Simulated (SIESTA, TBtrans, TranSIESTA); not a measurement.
# Green-function transport: two K(100) faces with their outer planes 3.2 Å apart

How does two K(100) faces with their outer planes 3.2 Å apart carry current as the voltage rises? The current runs along the third cell vector; the first and last atoms are layers of the leads.

Main program and level: SIESTA 5.4.2, TranSIESTA 5.4.2 and TBtrans 5.4.2; PBEsol, numerical atomic orbitals (SZP), PseudoDojo norm-conserving files converted to PSML; Green functions with half-infinite leads, in the first sound run; inputs show where later runs differ.

### Step 1. Set-up

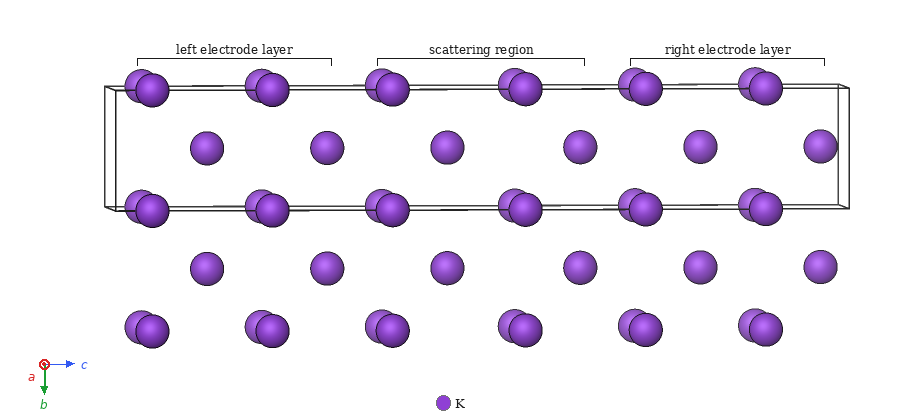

The cell as given, from the side, with the c axis across the page (potassium purple). 1×2×1 cells are drawn. Some periodic images of atoms are drawn too.

The cell holds 12 atoms: 12 K. Its edges and angles: a = 5.280 Å, b = 5.280 Å, c = 32.240 Å, α = 90.0°, β = 90.0°, γ = 90.0°. Regions: left electrode layer, 4 atoms (4 K); scattering region, 4 atoms (4 K); right electrode layer, 4 atoms (4 K). The structure's axis is c.

Structure file:

```cif
data_structure
_symmetry_space_group_name_H-M 'P 1'
_symmetry_Int_Tables_number 1
_cell_length_a 5.2800
_cell_length_b 5.2800
_cell_length_c 32.2400
_cell_angle_alpha 90.000
_cell_angle_beta 90.000
_cell_angle_gamma 90.000
_cell_volume 898.80
loop_
_atom_site_label
_atom_site_type_symbol
_atom_site_fract_x
_atom_site_fract_y
_atom_site_fract_z
_atom_site_occupancy
K1 K 0.00000 0.00000 0.04094 1
K2 K 0.50000 0.50000 0.12283 1
K3 K 0.00000 0.00000 0.20471 1
K4 K 0.50000 0.50000 0.28660 1
K5 K 0.00000 0.00000 0.36849 1
K6 K 0.50000 0.50000 0.45037 1
K7 K 0.00000 0.00000 0.54963 1
K8 K 0.50000 0.50000 0.63151 1
K9 K 0.00000 0.00000 0.71340 1
K10 K 0.50000 0.50000 0.79529 1
K11 K 0.00000 0.00000 0.87717 1
K12 K 0.50000 0.50000 0.95906 1
```

### Step 2. The electrode

First the electrode alone: a periodic run of one principal layer, saved for the self-energies. Its Fermi level is the reference for all that follows.

The input, ELEC.fdf:

```
SystemLabel ELEC
NumberOfAtoms 4
NumberOfSpecies 1
%block ChemicalSpeciesLabel
  1 19 K
%endblock ChemicalSpeciesLabel
LatticeConstant 1.0 Ang
%block LatticeVectors
  5.280000 0.000000 0.000000
  0.000000 5.280000 0.000000
  0.000000 0.000000 10.560000
%endblock LatticeVectors
AtomicCoordinatesFormat Ang
%block AtomicCoordinatesAndAtomicSpecies
  0.000000 0.000000 1.320000 1
  2.640000 2.640000 3.960000 1
  0.000000 0.000000 6.600000 1
  2.640000 2.640000 9.240000 1
%endblock AtomicCoordinatesAndAtomicSpecies
XC.Functional GGA
XC.Authors PBEsol
PAO.BasisSize SZP
PAO.EnergyShift 0.01 Ry
PAO.SplitNorm 0.15
Mesh.Cutoff 300 Ry
ElectronicTemperature 300 K
Spin non-polarized
MaxSCFIterations 200
SCF.MustConverge true
SCF.DM.Tolerance 0.0001
SCF.H.Tolerance 0.001 eV
SCF.Mixer.Method Pulay
SCF.Mixer.Weight 0.05
SCF.Mixer.History 10
WriteMullikenPop 1
%block kgrid.MonkhorstPack
  6 0 0 0.0
  0 6 0 0.0
  0 0 10 0.0
%endblock kgrid.MonkhorstPack
Diag.ParallelOverK true
TS.HS.Save true
TS.DE.Save true
```

Command:

```console
> OMP_NUM_THREADS=1 mpirun -n 4 siesta ELEC.fdf > main.lead.out
```

Log:

```text
[set-up: chosen lines alone; mixer, timer, moment and ruler lines and repeats of a warning are left out throughout]
                           *  WELCOME TO SIESTA  *
reinit: Reading from file ELEC.fdf
reinit: System Label: ELEC
Semicore shell(s) with  8 electrons included in the valence for K
%block PAO.Basis                 # Define Basis set
# WARNING: This information might be incomplete!
K                     4                    # Species label, number of l-shells
 n=3   0   1                         # n, l, Nzeta
   3.483
   1.000
 n=4   0   1                         # n, l, Nzeta
  10.012
   1.000
 n=3   1   1                         # n, l, Nzeta
   4.057
   1.000
 n=4   1   1                         # n, l, Nzeta
  10.012
   1.000
%endblock PAO.Basis
siesta: System type = bulk
initatomlists: Number of atoms, orbitals, and projectors:      4    32    72
redata: Spin configuration                          = none
redata: Mesh Cutoff                                 =   300.0000 Ry
redata: Max. number of SCF Iter                     =      200
Total number of electrons:    36.000000
siesta: k-grid: Number of k-points = 204
Attempting to read DM from file... Failed...
InitMesh: MESH = 60 x 60 x 120 = 432000
InitMesh: Mesh cutoff (required, used) =   300.000   356.892 Ry
[...]
iscf     Eharris(eV)        E_KS(eV)     FreeEng(eV)     dDmax    Ef(eV) dHmax(eV)
   scf:    1    -3263.260820    -3261.991358    -3261.998145  0.596944 -2.648712  1.888921
   scf:    2    -3262.029197    -3262.010342    -3262.017126  0.004625 -2.655220  1.769392
   scf:    3    -3262.245495    -3262.139922    -3262.146645  0.064328 -2.747965  0.030528
   scf:    4    -3262.137734    -3262.138957    -3262.145674  0.006866 -2.758832  0.163441
   scf:    5    -3262.140774    -3262.139957    -3262.146683  0.005685 -2.751945  0.000205
mix: Pulay -- inversion failed, > SVD [rank/size] 2 / 4
   scf:    6    -3262.139957    -3262.139957    -3262.146683  0.000007 -2.751936  0.000004
SCF Convergence by DM+H criterion
max |DM_out - DM_in|         :     0.0000070677
max |H_out - H_in|      (eV) :     0.0000040989
SCF cycle converged after 6 iterations
[...]
siesta: E_KS(eV) =            -3262.1400
[...]
Max    0.000000    constrained
[...]
siesta: Final energy (eV):
siesta:  Band Struct. =    -732.689831
siesta:       Kinetic =    1111.706320
siesta:       Hartree =    1036.533329
siesta:         Edftu =       0.000000
siesta:       Eso     =       0.000000
siesta:    Ext. field =       0.000000
siesta:         Exch. =    -631.047335
siesta:         Corr. =     -52.589314
siesta:     Bulk bias =       0.000000
siesta:   Exch.-corr. =    -683.636649
siesta:  Ion-electron =   -3284.672683
siesta:       Ion-ion =   -1442.070275
siesta:       Ekinion =       0.000000
siesta: D3 dispersion =       0.000000
siesta:         Total =   -3262.139957
siesta:         Fermi =      -2.751936
[...]
WARNING: BASIS_ENTHALPY and BASIS_HARRIS_ENTHALPY files are deprecated. They will be removed in future releases.
[...]
Mulliken Atomic Populations:
Atom #   charge [q] valence [e]  Species
     1    -0.000000    9.000000  K
     2     0.000000    9.000000  K
     3    -0.000000    9.000000  K
     4     0.000000    9.000000  K
--------------------
 Total    -0.000000
[...]
Job completed
Job completed
```

It took 4.2 s on 4 MPI ranks of Arm Neoverse V1, shared host; peak memory 0.8 GiB.

This step gave:

```yaml
free_energy: -3262.1467 eV
fermi_energy: -2.752 eV
orbitals: 32
largest_coupling_past_the_next_principal_layer: 0 eV
```

SIESTA lists orbital radii in bohr. The longest on the lead's atoms, 10.01 bohr, is 5.30 Å, so two such orbitals overlap up to 10.60 Å; the nearest atoms of layers two apart are 13.72 Å apart. The projectors of the pseudopotentials let the Hamiltonian reach a little farther than the overlap.

The open system couples each principal layer to its neighbours alone. The stored Hamiltonian has no element past the next layer.

### Step 3. The junction at zero bias, case first run

This step: PBEsol, numerical atomic orbitals (SZP), PseudoDojo norm-conserving files converted to PSML; open system by non-equilibrium Green functions (TranSIESTA 5.4.2).

The scattering region is made self-consistent with the leads attached; the density comes from a contour in the complex plane, and the charge is free to flow in or out.

The input, DEV.fdf:

```
SystemLabel DEV
NumberOfAtoms 12
NumberOfSpecies 1
%block ChemicalSpeciesLabel
  1 19 K
%endblock ChemicalSpeciesLabel
LatticeConstant 1.0 Ang
%block LatticeVectors
  5.280000 0.000000 0.000000
  0.000000 5.280000 0.000000
  0.000000 0.000000 32.240000
%endblock LatticeVectors
AtomicCoordinatesFormat Ang
%block AtomicCoordinatesAndAtomicSpecies
  0.000000 0.000000 1.320000 1
  2.640000 2.640000 3.960000 1
  0.000000 0.000000 6.600000 1
  2.640000 2.640000 9.240000 1
  0.000000 0.000000 11.880000 1
  2.640000 2.640000 14.520000 1
  0.000000 0.000000 17.720000 1
  2.640000 2.640000 20.360000 1
  0.000000 0.000000 23.000000 1
  2.640000 2.640000 25.640000 1
  0.000000 0.000000 28.280000 1
  2.640000 2.640000 30.920000 1
%endblock AtomicCoordinatesAndAtomicSpecies
XC.Functional GGA
XC.Authors PBEsol
PAO.BasisSize SZP
PAO.EnergyShift 0.01 Ry
PAO.SplitNorm 0.15
Mesh.Cutoff 300 Ry
ElectronicTemperature 300 K
Spin non-polarized
MaxSCFIterations 200
SCF.MustConverge true
SCF.DM.Tolerance 0.002
SCF.H.Tolerance 0.03 eV
TS.SCF.DM.Tolerance 0.0001
TS.SCF.H.Tolerance 2.205e-04 Ry
SCF.Mixer.Method Pulay
SCF.Mixer.Weight 0.05
SCF.Mixer.History 10
WriteMullikenPop 1
%block kgrid.MonkhorstPack
  6 0 0 0.0
  0 6 0 0.0
  0 0 2 0.0
%endblock kgrid.MonkhorstPack
%block TS.Elecs
  Left
  Right
%endblock TS.Elecs
%block TS.Elec.Left
  HS ELEC.TSHS
  DM-init bulk
  chemical-potential Left
  semi-inf-direction -A3
  electrode-position 1
  bulk true
  Eta 0.0001 eV
  Out-of-core true
  tbt.Out-of-core false
%endblock TS.Elec.Left
%block TS.Elec.Right
  HS ELEC.TSHS
  DM-init bulk
  chemical-potential Right
  semi-inf-direction +A3
  electrode-position end -1
  bulk true
  Eta 0.0001 eV
  Out-of-core true
  tbt.Out-of-core false
%endblock TS.Elec.Right
%block TS.ChemPots
  Left
  Right
%endblock TS.ChemPots
%block TS.ChemPot.Left
  mu V/2
  contour.eq
    begin
      C-Left
      T-Left
    end
%endblock TS.ChemPot.Left
%block TS.Contour.C-Left
  part circle
  from -60.0 eV + V/2 to -10 kT + V/2
  points 40
  method g-legendre
%endblock TS.Contour.C-Left
%block TS.Contour.T-Left
  part tail
  from prev to inf
  points 10
  method g-fermi
%endblock TS.Contour.T-Left
%block TS.ChemPot.Right
  mu -V/2
  contour.eq
    begin
      C-Right
      T-Right
    end
%endblock TS.ChemPot.Right
%block TS.Contour.C-Right
  part circle
  from -60.0 eV - V/2 to -10 kT - V/2
  points 40
  method g-legendre
%endblock TS.Contour.C-Right
%block TS.Contour.T-Right
  part tail
  from prev to inf
  points 10
  method g-fermi
%endblock TS.Contour.T-Right
TS.Elecs.Neglect.Principal true
TS.Contours.Eq.Pole 2.5 eV
%block TS.Contours.nEq
  neq
%endblock TS.Contours.nEq
%block TS.Contour.nEq.neq
  part line
  from -|V|/2 - 5 kT to |V|/2 + 5 kT
  delta 0.02 eV
  method mid-rule
%endblock TS.Contour.nEq.neq
Diag.ParallelOverK true
SaveElectrostaticPotential true
DM.UseSaveDM true
SolutionMethod transiesta
TS.Voltage 0 eV
TS.SCF.dQ.Converge false
TS.Contours.nEq.Eta 0.005 eV
```

Command:

```console
> OMP_NUM_THREADS=1 mpirun -n 4 siesta DEV.fdf > main.scf0.out
```

Log:

```text
[set-up: chosen lines alone; mixer, timer, moment and ruler lines and repeats of a warning are left out throughout]
                           *  WELCOME TO SIESTA  *
reinit: Reading from file DEV.fdf
reinit: System Label: DEV
Semicore shell(s) with  8 electrons included in the valence for K
# WARNING: This information might be incomplete!
siesta: System type = bulk
initatomlists: Number of atoms, orbitals, and projectors:     12    96   216
redata: Spin configuration                          = none
redata: Mesh Cutoff                                 =   300.0000 Ry
redata: Max. number of SCF Iter                     =      200
Total number of electrons:   108.000000
siesta: k-grid: Number of k-points = 46
Electrode: Left has very few k-points in the semi-infinite direction, at least 20 is recommended.
ts: Voltage                                         =    0.0000 Volts
ts: Electronic temperature                          =  300.000000 K
ts: Solution method                                 =    BTD
ts:           >> Electrodes <<
ts: >> Left
ts:   Semi-infinite direction for electrode         = negative wrt. E3
ts:   Chemical shift                                =    0.000000 eV
ts:   Electronic temperature                        =  300.000000 K
ts:   Bulk H, S in electrode region                 =    T
ts: >> Right
ts:   Semi-infinite direction for electrode         = positive wrt. E3
ts:   Chemical shift                                =    0.000000 eV
ts:   Electronic temperature                        =  300.000000 K
ts:   Bulk H, S in electrode region                 =    T
ts:            >> Residual contour <<
ts:    Number of poles                              =   16
ts:          >> Equilibrium contour <<
 Left principal cell is perfect!
 Right principal cell is perfect!
Attempting to read DM, EDM from TSDE file... Failed...
Attempting to read DM from file... Failed...
transiesta: Initialization run using siesta
InitMesh: MESH = 60 x 60 x 360 = 1296000
InitMesh: Mesh cutoff (required, used) =   300.000   344.601 Ry
[...]
iscf     Eharris(eV)        E_KS(eV)     FreeEng(eV)     dDmax    Ef(eV) dHmax(eV)
   scf:    1    -9789.991878    -9785.861853    -9785.889721  0.617372 -2.632762  3.964756
   scf:    2    -9785.533580    -9785.851548    -9785.879706  0.018633 -2.687012  2.909249
   scf:    3    -9785.898604    -9785.980371    -9786.008402  0.014429 -2.647309  2.919064
   scf:    4    -9786.417230    -9786.208861    -9786.236915  0.027274 -2.689018  2.482067
   scf:    5    -9786.458335    -9786.354278    -9786.382058  0.036070 -2.798939  0.268713
   scf:    6    -9786.350079    -9786.352426    -9786.380190  0.000789 -2.797296  0.472632
   scf:    7    -9786.341741    -9786.352451    -9786.380295  0.002966 -2.804661  0.467843
   scf:    8    -9786.353987    -9786.353254    -9786.381099  0.000442 -2.804280  0.391819
   scf:    9    -9786.355031    -9786.355185    -9786.383007  0.001711 -2.801540  0.022236
SCF Convergence by DM+H criterion
max |DM_out - DM_in|         :     0.0017111560
max |H_out - H_in|      (eV) :     0.0222355176
SCF cycle converged after 9 iterations
[...]
*  WELCOME TO TRANSIESTA  *
[...]
transiesta: Initializing bulk DM in electrodes.
[...]
transiesta: Charge distribution, target =    108.00000
Total charge                  [Q]  :    108.01519
Device                        [D]  :     35.74365
Left                          [E1] :    35.73407
Left                 / device [C1] :     0.26874
Right                         [E2] :    35.73407
Right                / device [C2] :     0.26874
Other                         [O]  :      0.26593
Excess charge                [dQ]  :  1.51870E-02
ts-q:         D        E1        C1        E2        C2         dQ
ts-q:    35.849    35.734     0.298    35.734     0.298  0.179E+00
[...]
iscf     Eharris(eV)        E_KS(eV)     FreeEng(eV)     dDmax    Ef(eV) dHmax(eV)
ts-scf:    1   -12932.427312   -12932.037501   -12932.037501  0.014448 -2.801540  2.074675
ts-q:    35.482    35.734     0.177    35.734     0.177 -0.430E+00
ts-scf:    2   -12924.041319   -12929.228350   -12929.228350  0.053123 -2.801540  5.084926
ts-q:    35.736    35.734     0.269    35.734     0.269  0.812E-02
ts-scf:    3   -12933.269861   -12931.414506   -12931.414506  0.037378 -2.801540  0.055240
ts-q:    35.736    35.734     0.269    35.734     0.269  0.776E-02
ts-scf:    4   -12931.409688   -12931.412106   -12931.412106  0.000043 -2.801540  0.052247
ts-q:    35.739    35.734     0.249    35.734     0.249 -0.293E-01
ts-scf:    5   -12930.862404   -12931.142553   -12931.142553  0.004211 -2.801540  0.251470
ts-q:    35.740    35.734     0.252    35.734     0.252 -0.219E-01
ts-scf:    6   -12931.236452   -12931.189040   -12931.189040  0.001051 -2.801540  0.194075
ts-q:    35.740    35.734     0.258    35.734     0.258 -0.109E-01
ts-scf:    7   -12931.331025   -12931.259628   -12931.259628  0.001527 -2.801540  0.105296
mix: Pulay -- inversion failed, > SVD [rank/size] 5 / 6
ts-q:    35.739    35.734     0.258    35.734     0.258 -0.104E-01
ts-scf:    8   -12931.269183   -12931.264383   -12931.264383  0.000143 -2.801540  0.101886
ts-q:    35.739    35.734     0.259    35.734     0.259 -0.952E-02
ts-scf:    9   -12931.277261   -12931.270776   -12931.270776  0.000112 -2.801540  0.094598
ts-q:    35.739    35.734     0.259    35.734     0.259 -0.841E-02
ts-scf:   10   -12931.286588   -12931.278629   -12931.278629  0.000138 -2.801540  0.085714
ts-q:    35.739    35.734     0.260    35.734     0.260 -0.704E-02
ts-scf:   11   -12931.298207   -12931.288355   -12931.288355  0.000171 -2.801540  0.074703
ts-q:    35.739    35.734     0.265    35.734     0.265  0.182E-02
ts-scf:   12   -12931.408184   -12931.348101   -12931.348101  0.001150 -2.801540  0.004434
ts-q:    35.738    35.734     0.265    35.734     0.265  0.229E-02
ts-scf:   13   -12931.360128   -12931.354100   -12931.354100  0.000177 -2.801540  0.000952
ts-q:    35.738    35.734     0.265    35.734     0.265  0.220E-02
ts-scf:   14   -12931.353313   -12931.353709   -12931.353709  0.000010 -2.801540  0.000373
SCF Convergence by DM+H criterion
max |DM_out - DM_in|         :     0.0000100122
max |H_out - H_in|      (eV) :     0.0003726226
     Q(TS) - Q(dev)          :     0.0022015378
SCF cycle converged after 14 iterations
[...]
siesta: E_KS(eV) =            -9786.4322
[...]
Max    0.120179    constrained
[...]
Max    0.120179    constrained
[...]
transiesta: Charge distribution, target =    108.00000
Total charge                  [Q]  :    108.00220
Device                        [D]  :     35.73830
Left                          [E1] :    35.73407
Left                 / device [C1] :     0.26492
Right                         [E2] :    35.73407
Right                / device [C2] :     0.26492
Other                         [O]  :      0.26593
Excess charge                [dQ]  :  2.20154E-03
[...]
siesta: Final energy (eV):
siesta:  Band Struct. =   -2204.902002
siesta:       Kinetic =    3334.806403
siesta:       Hartree =    3149.168924
siesta:         Edftu =       0.000000
siesta:       Eso     =       0.000000
siesta:    Ext. field =       0.000000
siesta:         Exch. =   -1892.984859
siesta:         Corr. =    -157.717812
siesta:     Bulk bias =       0.000000
siesta:   Exch.-corr. =   -2050.702671
siesta:  Ion-electron =   -9939.968761
siesta:       Ion-ion =   -4279.736091
siesta:       Ekinion =       0.000000
siesta: D3 dispersion =       0.000000
siesta:         Total =   -9786.432196
ts:         E-dN  =       0.000000
ts:     Band Stru =    -732.918428
ts:       Kinetic =    1111.607554
ts:      Ion-elec =  -10861.691425
ts:         Total =  -12931.353709
siesta:         Fermi =      -2.801540
siesta: Atomic forces (eV/Ang):
siesta:      1   -0.000000   -0.000000    0.000333
siesta:      2   -0.000000   -0.000000   -0.002466
siesta:      3   -0.000000   -0.000000   -0.004861
siesta:      4   -0.000000    0.000000    0.013125
siesta:      5    0.000000    0.000000   -0.003443
siesta:      6    0.000000   -0.000000    0.120179
siesta:      7    0.000000   -0.000000   -0.120179
siesta:      8    0.000000    0.000000    0.003443
siesta:      9    0.000000    0.000000   -0.013125
siesta:     10   -0.000000   -0.000000    0.004861
siesta:     11    0.000000   -0.000000    0.002466
siesta:     12    0.000000   -0.000000   -0.000333
siesta: ----------------------------------------
siesta:    Tot    0.000000   -0.000000   -0.000000
[...]
WARNING: BASIS_ENTHALPY and BASIS_HARRIS_ENTHALPY files are deprecated. They will be removed in future releases.
[...]
Mulliken Atomic Populations:
Atom #   charge [q] valence [e]  Species
     1    -0.000000    9.000000  K
     2     0.000019    8.999981  K
     3     0.001157    8.998843  K
     4    -0.000667    9.000667  K
     5    -0.000404    9.000404  K
     6    -0.001206    9.001206  K
     7    -0.001205    9.001205  K
     8    -0.000404    9.000404  K
     9    -0.000667    9.000667  K
    10     0.001157    8.998843  K
    11     0.000019    8.999981  K
    12     0.000000    9.000000  K
--------------------
 Total    -0.002202
[...]
Job completed
Job completed
```

Elapsed: 27 s, on 4 MPI ranks; peak memory 1.1 GiB.

This step gave:

| Property | Result |
| --- | --- |
| orbitals | 96 |
| excess charge of the open region | 0.0022 e |

The potential energy less E_F, planar mean oscillates, so the rows of the table below give means over windows of 2.69 Å about each position, cut where the curve ends. Its maxima inside the range that stand out by 2 % of the span (Å: eV): 2.6: 0.898, 5.3: 0.907, 7.9: 0.911, 10.6: 0.926, 13.3: 0.856, 16.1: 1.54, 19.1: 0.863, 21.8: 0.912, 24.3: 0.909, 27.0: 0.907, 29.6: 0.898. Its minima: 1.3: -5.83, 3.9: -5.95, 6.6: -5.93, 9.2: -5.94, 11.9: -5.92, 14.5: -5.95, 17.7: -5.95, 20.3: -5.92, 23.0: -5.94, 25.6: -5.93, 28.3: -5.95, 30.9: -5.95.

Electrostatic, planar mean. Table of potential energy less E_F, planar mean by z; means over each step:

| z (Å) | potential energy less E_F, planar mean (eV) |
| --- | --- |
| 1.34 | -1.37 |
| 4.04 | -1.37 |
| 6.73 | -1.36 |
| 9.42 | -1.35 |
| 12.11 | -1.37 |
| 14.80 | -1.20 |
| 17.48 | -1.22 |
| 20.18 | -1.37 |
| 22.87 | -1.35 |
| 25.56 | -1.36 |
| 28.25 | -1.37 |
| 30.94 | -1.48 |

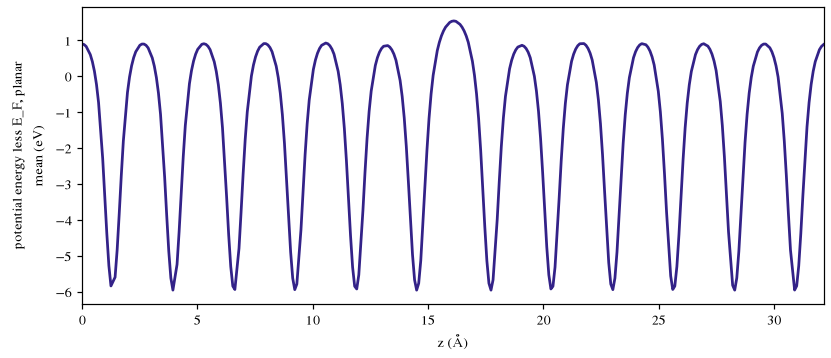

Potential energy less E_F, planar mean against z.

The open region is not held to a fixed charge; it ends 0.0022 electron over neutrality, which is small.

(Continued in part 2 of 5.)

[Logs are printed without paths, hosts, clocks, repeated set-up lines and the standing remarks that a program may print on its own settings, such as how far it seeks lower states.]

[Hosts, paths, dates, database ids (printed as entryN), source tags and the programs' standing remarks are cut or masked in the printed files.]

[The hand estimate by Mott's formula is printed only where it lies within 25 % of the full integral.]
